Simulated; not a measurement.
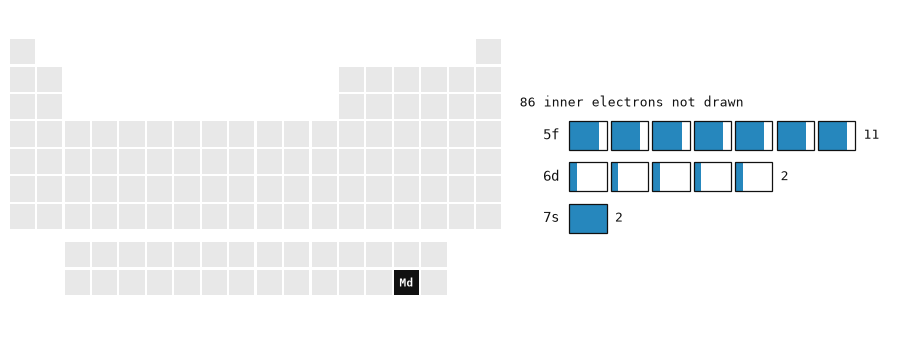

Figure 1. Left, the place of mendelevium in the periodic table; right, the outer shells as the input fills them: a box for each of the 2l + 1 orbitals, shaded by the share of the shell that is filled, with the electron count at the right.

# Md: atomic calculation

Atomic mendelevium (Md) in the configuration [Rn] 5f11 6d2 7s2 (open shells shared over both j by 2j + 1). Computed at this level: Dirac Kohn-Sham, PBEsol, spin-unpolarised, spherical densities, finite nucleus (the in-house radial solver).

**Summary**

```tsv
quantity	value
outcome	converged
total energy	−35802.1931 hartree
kinetic energy	46406.4571 hartree
electron–nucleus energy	−94788.9488 hartree
Hartree energy	13143.1986 hartree
exchange–correlation energy	−562.900073 hartree
radius at density 0.001 e/bohr³	5.05 bohr
SCF iterations	15
hardware	1 CPU thread, shared host
```

**The input**
```
Z 101
configuration [Rn] 5f11 6d2 7s2
relativity Dirac
functional pbe_sol,pbe_sol
spin unpolarised
j_filling average
nucleus finite rms 5.8921 fm
c 137.035999084
```

Energies in input and log are in hartree, lengths in bohr (the nuclear radius in fm).

**The program's output**
```
1s1/2   1   2.0000       -5355.48661841
2s1/2   1   2.0000       -1037.92798419
2p1/2   1   2.0000       -1005.93252846
2p3/2   1   4.0000        -779.74213670
3s1/2   1   2.0000        -269.80132562
3p1/2   1   2.0000        -254.75385325
3p3/2   1   4.0000        -201.38209636
3d3/2   1   4.0000        -177.66192396
3d5/2   1   6.0000        -167.48502848
4s1/2   1   2.0000         -72.54172718
4p1/2   1   2.0000         -65.48408427
4p3/2   1   4.0000         -50.92593215
4d3/2   1   4.0000         -39.77933126
4d5/2   1   6.0000         -37.20942769
4f5/2   1   6.0000         -22.51729897
4f7/2   1   8.0000         -21.79891447
5s1/2   1   2.0000         -17.02401994
5p1/2   1   2.0000         -14.07748947
5p3/2   1   4.0000         -10.25683181
5d3/2   1   4.0000          -5.93549043
5d5/2   1   6.0000          -5.36905686
5f5/2   1   4.7143          -0.59267412
5f7/2   1   6.2857          -0.50593393
6s1/2   1   2.0000          -2.55854506
6p1/2   1   2.0000          -1.65063684
6p3/2   1   4.0000          -1.02179628
6d3/2   1   0.8000          -0.11071671
6d5/2   1   1.2000          -0.08002029
7s1/2   1   2.0000          -0.20195390
Etot -35802.19313642977
Ekin 46406.457138412006
Encl -94788.94883364902
Eh 13143.198631983112
Exc -562.9000731758692
err 3.6332459554120016e-09
it 15
```

**Orbitals**

```csv
orbital,occupation,energy (eV),⟨r⟩ (bohr),outer maximum (bohr)
1s,2,−145730.2,0.01182,0.00678
2s,2,−28243.5,0.04867,0.0418
2p1/2,2,−27372.8,0.03878,0.0289
2p3/2,4,−21217.9,0.05031,0.0391
3s,2,−7341.7,0.1274,0.119
3p1/2,2,−6932.2,0.1189,0.109
3p3/2,4,−5479.9,0.1395,0.129
3d3/2,4,−4834.4,0.1196,0.0986
3d5/2,6,−4557.5,0.1255,0.104
4s,2,−1974.0,0.2746,0.263
4p1/2,2,−1781.9,0.2713,0.258
4p3/2,4,−1385.8,0.3104,0.296
4d3/2,4,−1082.5,0.3037,0.282
4d5/2,6,−1012.5,0.3149,0.293
4f5/2,6,−612.727,0.2970,0.244
4f7/2,8,−593.179,0.3023,0.248
5s,2,−463.247,0.5563,0.534
5p1/2,2,−383.068,0.5719,0.544
5p3/2,4,−279.103,0.6534,0.619
5d3/2,4,−161.513,0.7111,0.653
5d5/2,6,−146.099,0.7385,0.676
6s,2,−69.622,1.210,1.11
6p1/2,2,−44.916,1.335,1.19
6p3/2,4,−27.804,1.601,1.40
5f5/2,4.714,−16.127,1.002,0.788
5f7/2,6.286,−13.767,1.033,0.804
7s,2,−5.495,3.418,2.90
6d3/2,0.8,−3.013,2.667,1.93
6d5/2,1.2,−2.177,2.944,2.07
```

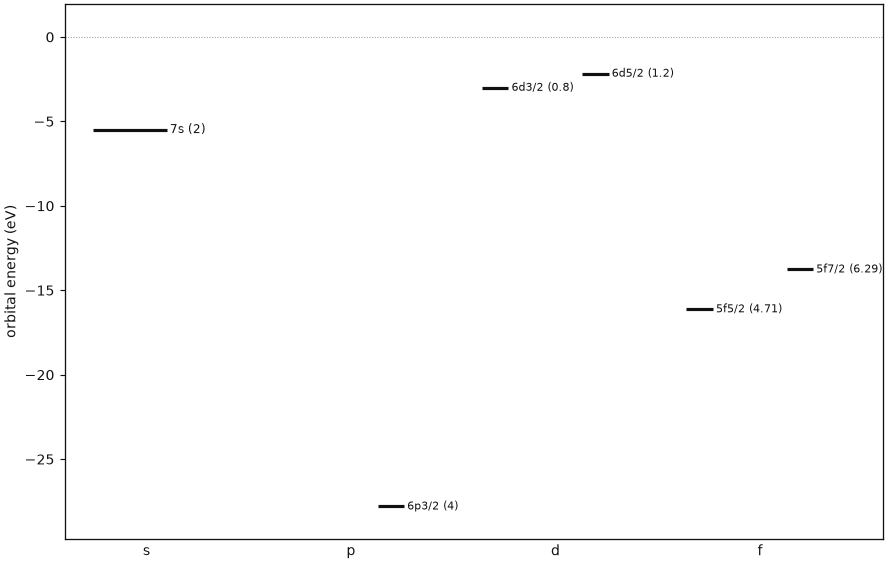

Figure 2. The outer levels are drawn by angular momentum (occupations in brackets, the lower j at the left of each column). The highest occupied level is 6d5/2 at −2.18 eV. The highest 3 occupied levels, from the top down, are 6d5/2 (−2.18 eV), 6d3/2 (−3.01 eV), 7s (−5.50 eV). Spin-orbit splittings: 6d 0.835 eV, 5f 2.36 eV. The open 5f shell lies under a filled one.

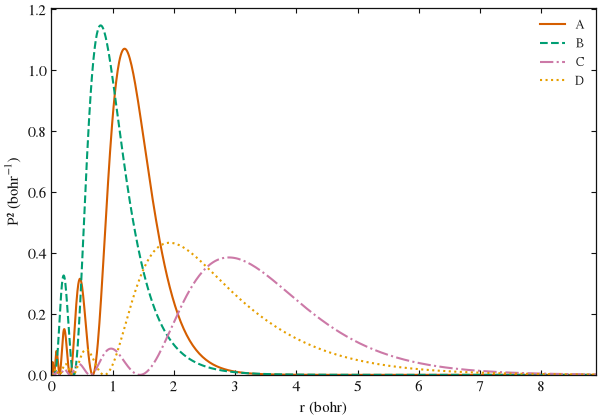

Figure 3. The radial probability densities P² (large components) of 7s, 6d3/2, 6p1/2 and 5f7/2. A is 6p1/2; B is 5f7/2; C is 7s; D is 6d3/2. 5f7/2: outer maximum at 0.804 bohr, ⟨r⟩ = 1.03 bohr, 1 node, eigenvalue −13.8 eV; 6p1/2: outer maximum at 1.19 bohr, ⟨r⟩ = 1.34 bohr, 4 nodes, eigenvalue −44.9 eV; 6d3/2: outer maximum at 1.93 bohr, ⟨r⟩ = 2.67 bohr, 3 nodes, eigenvalue −3.01 eV; 7s: outer maximum at 2.90 bohr, ⟨r⟩ = 3.42 bohr, 6 nodes, eigenvalue −5.50 eV. The innermost lobes are too small to be seen at this scale.

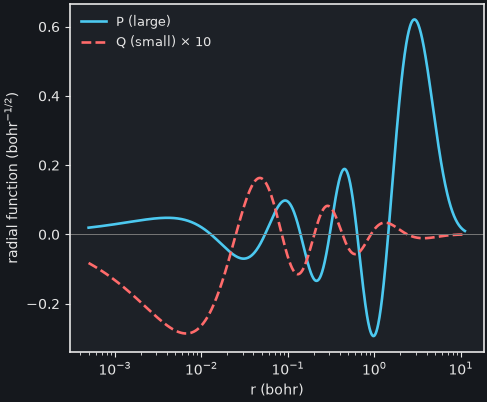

Figure 4. The large and small radial components of one occupied spinor. It is 7s1/2. The spinor has κ = −1: the large component has l = 0 and 6 radial nodes (r = 0.0129, 0.0543, 0.140, 0.304, 0.633 and 1.44 bohr), the small one has l = 1. The small component carries 0.0050 % of the norm; ⟨r⟩ = 3.42 bohr and the eigenvalue is −5.50 eV. The nodes of P give n − l − 1 and its extent picks the shell; Q has as many nodes as P for κ < 0 and one more for κ > 0.

The run behind this took 0.17 s (wall time) on one thread (processor not recorded).
